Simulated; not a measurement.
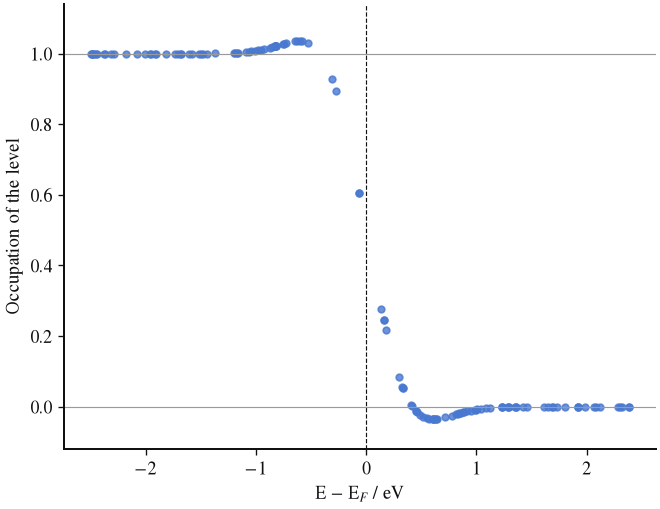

Occupations of the one-electron levels of the k mesh against their energy, from a run on Te₂Mo, space group P-3m1 (No. 164), 3 atoms in the cell, 1T (CdI2) bulk type, with the program.

Question: Name the smearing function and its width.

Answer: Methfessel-Paxton smearing with a width of 0.5 eV. The occupations overshoot on both sides, up to 1.035 below the Fermi level and down to −0.035 above it; for the first-order scheme these extremes (±0.035) lie 1.22 widths, here 0.61 eV, from the Fermi level.

Question: Is that width safe?

Answer: It is wide: energies, forces and moments pick up smearing errors, and small gaps get partly filled, so it should be reduced or extrapolated to zero width.

The run behind this (3 atoms in its input) took 1 s of wall time on 4 threads of Arm Neoverse V1, with a peak memory of 0.39 GiB. The host was shared, so the time is rough. The program was a development build.
